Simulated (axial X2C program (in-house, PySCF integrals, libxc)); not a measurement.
Relativistic diatomic calculation for MtB⁺

System: MtB⁺, single determinant with M_S = 3/2 and |Λ| = 0.
Method: HF, spin-free X2C-1e, Mt dyall-cv3z, B dyall-v3z (cores contracted) (axial X2C program (in-house, PySCF integrals, libxc)).

Input file:
```
{"zs": [109, 5], "q": 1, "bas": ["dyall-cv3z", "dyall-v3z"], "levels": ["PBE0", "HF", "M06"], "cc": true, "r0": 2.14, "thr": -2.0, "nmax": 90, "npts": 10, "nst": 2, "ntry": 6}
```

The line is the task of a batch: nuclear charges, charge, bases, the levels to run, a first guess of the distance and further settings. This report covers HF without spin-orbit coupling. The log is that of the reference distance 1.871 Å.

Launched within a batch (the task file carries these settings):
```bash
python <driver script> task.json out
```

The program's output:
```
spin-free X2C-1e  HF
basis functions 263  fitting functions 1206  grid points 5077
iter        total energy     max residual
   1     -43698.190302426     2.29e+00
   2     -43698.241110253     1.73e-02
   3     -43698.243325791     8.31e-02
   4     -43698.244205313     4.32e-02
   5     -43698.244547485     3.23e-03
   6     -43698.244692640     1.59e-02
   7     -43698.244780033     1.06e-02
   8     -43698.244843381     9.23e-04
   9     -43698.244870974     4.39e-03
  10     -43698.244882204     2.49e-03
  11     -43698.244885370     2.44e-04
  12     -43698.244886090     4.34e-04
  13     -43698.244886366     2.79e-04
  14     -43698.244886498     4.25e-05
  15     -43698.244886551     8.71e-05
  16     -43698.244886566     5.27e-05
  17     -43698.244886568     9.98e-06
  18     -43698.244886568     3.60e-06
  19     -43698.244886568     2.69e-06
converged
one-electron -59148.75188091  Coulomb 15964.93607991  exact exchange -668.57209997  xc functional 0.00000000  nuclear repulsion 154.14301440
correlated 11  virtual 309  natural virtual 90  E(MP2) -0.327512929  MP2 remainder -0.015239753
iter   CCSD correlation   residual
   1     -0.290272123   1.68e-01
   2     -0.301534360   7.76e-02
   3     -0.306255197   3.71e-02
   4     -0.306839629   1.50e-02
   5     -0.307244940   7.31e-03
   6     -0.307309849   2.80e-03
   7     -0.307319266   1.26e-03
   8     -0.307333267   5.27e-04
   9     -0.307324869   2.44e-04
  10     -0.307329552   8.58e-05
  11     -0.307327563   4.31e-05
  12     -0.307328214   2.40e-05
  13     -0.307328195   1.27e-05
(T) -0.019101403491705058  T1 0.0488  D1 0.0845  max T2 0.057
```

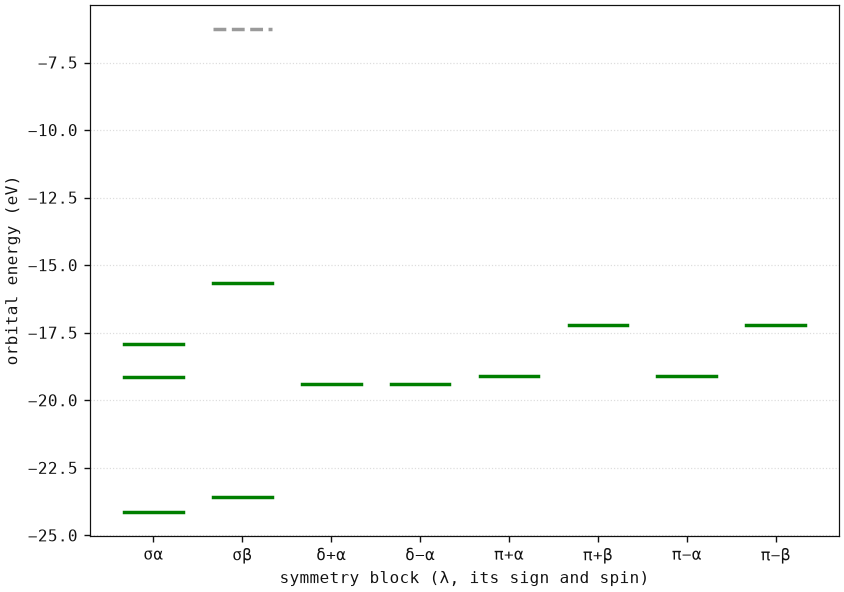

Fig. 1: Orbital energies near the frontier at 1.87 Å, filled (solid) and empty (dashed); a label such as π−α means λ = −1 and α spin. The highest filled orbital (σβ; 46 % Mt d, 40 % Mt s) lies at −15.66 eV, the lowest empty one (σβ; 38 % Mt p, 24 % B p) at −6.26 eV.

Outcome:

- outcome: not converged in a step after the SCF shown
- largest ⟨S²⟩ along the curve: 3.85
- hardware: 1 thread of AMD EPYC (Zen 3), 24 GiB of memory available, shared host
- wall time: 1.1 s
- peak memory: 0.76 GiB

What went wrong:

The SCF whose log is shown converged, but a later step did not. The run therefore gave no full result. Hartree–Fock lacks correlation, so it usually binds too weakly.
